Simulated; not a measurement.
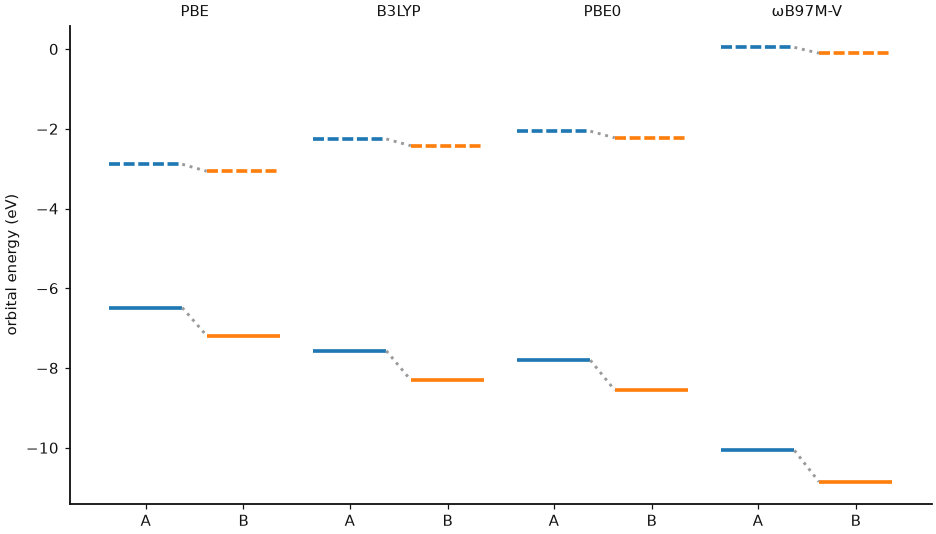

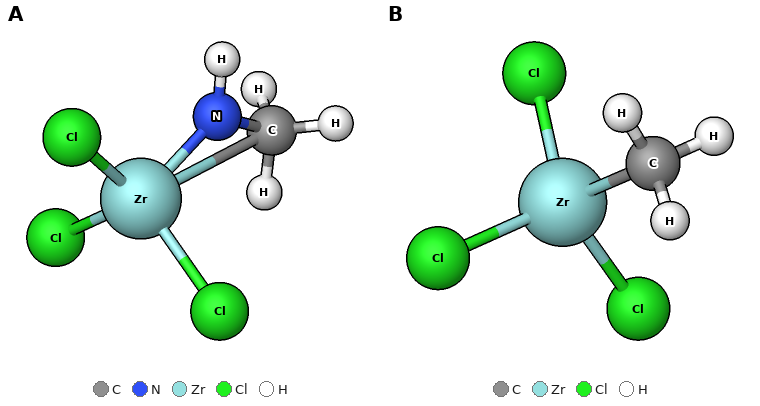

One change: A, CH₄Cl₃NZr (SMILES C[NH][Zr]([Cl])([Cl])[Cl]), becomes B, CH₃Cl₃Zr (SMILES [CH3][Zr]([Cl])([Cl])[Cl]). CH₄N (bound through N) on Zr is replaced by CH₃. HOMO (solid) and LUMO (dashed) computed in def2-TZVPP at PBE0-D4/def2-TZVP geometries, both minima by their frequencies, gas phase. Empty levels above zero depend strongly on the basis.

Question: What does the change do to HOMO and LUMO?

Answer: PBE: the HOMO falls by 0.70 eV, the LUMO falls by 0.17 eV, and the separation goes from 3.60 to 4.12 eV. B3LYP: the HOMO falls by 0.74 eV, the LUMO falls by 0.17 eV, and the separation goes from 5.31 to 5.88 eV. PBE0: the HOMO falls by 0.76 eV, the LUMO falls by 0.17 eV, and the separation goes from 5.74 to 6.33 eV. ωB97M-V: the HOMO falls by 0.79 eV, the LUMO falls by 0.15 eV, and the separation goes from 10.11 to 10.75 eV.

Question: Do the functionals agree on the effect?

Answer: They agree on the direction for both levels; the HOMO shift lies between −0.79 and −0.70 eV and the LUMO shift between −0.17 and −0.15 eV, while the separations themselves differ by up to 6.6 eV between functionals.

Note: core potentials past krypton.
